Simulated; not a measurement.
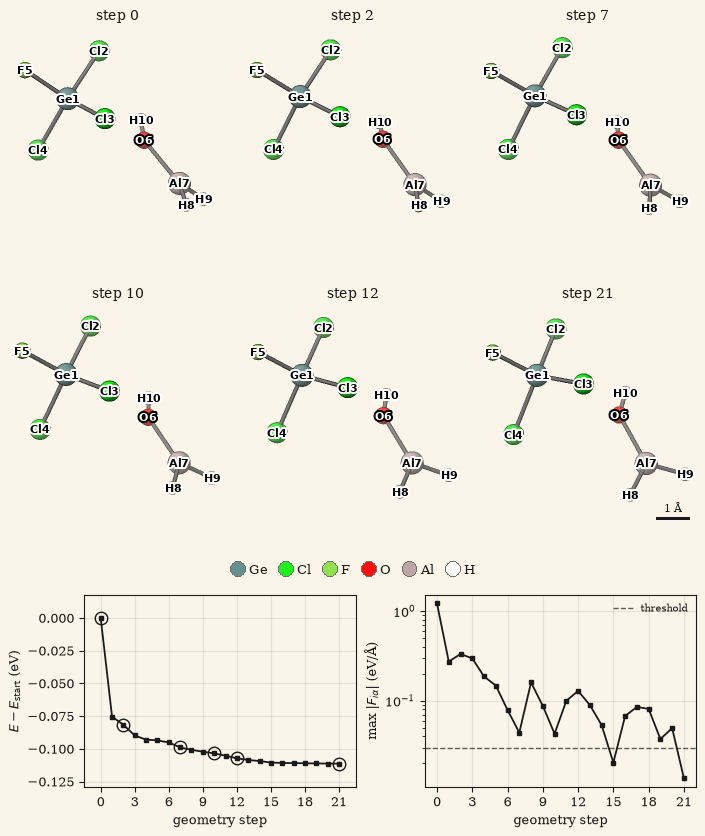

Frames of a relaxation of AlGeH₃OCl₃F, marked on the history of the run. Style: ball-and-stick. Shown from a free direction.

The run was meant to prepare an end point of a later path (reaction) calculation, from a guessed geometry; whether the relaxed structure still is that end point isn't judged here.

These are results of RHF/def2-SVP, not measurements. Settings: no spin polarisation; force threshold 0.03 eV/Å; at most 50 steps.

**What happens along the run?**

After 21 geometry steps the energy has fallen by 0.111 eV. The largest force component goes from 1.2 to 0.014 eV/Å. The forces were under the threshold at step 15 (counted from 0), but the run went on from there. H8 moves most after the best rigid fit: 0.94 Å. By element the largest moves are H 0.94 Å, Cl 0.48 Å, O 0.23 Å, F 0.21 Å, Al 0.13 Å, Ge 0.06 Å. Near-neighbour distances that change, for instance: Ge1–Cl2 2.187 → 2.120 Å, O6–H10 0.968 → 0.943 Å, Al7–H8 1.574 → 1.568 Å, Ge1–Cl3 2.108 → 2.114 Å. From step 0 to 2: H10 moves most (0.19 Å), energy −0.082 eV. From step 2 to 7: H8 moves most (0.15 Å), energy −0.017 eV. From step 7 to 10: H8 moves most (0.21 Å), energy −0.005 eV. From step 10 to 12: H8 moves most (0.29 Å), energy −0.004 eV. From step 12 to 21: H8 moves most (0.22 Å), energy −0.004 eV.

Limits of the set-up: the start holds two separate molecules, 2.6 Å apart at their closest, whose relative position is a soft coordinate and is computed without a dispersion correction; Hartree-Fock leaves out electron correlation.

Cost: the run behind this (10 atoms in its input) took 49 s of wall time on 4 threads of Arm Neoverse V2, with a peak memory of 0.44 GiB. The command was `dft run input.yaml --threads 4 --pin off --max-ram 5120MiB --backend cpu --events-out ev --progress --plain --runs-dir out`. The host was shared with other jobs. The program was a development build.
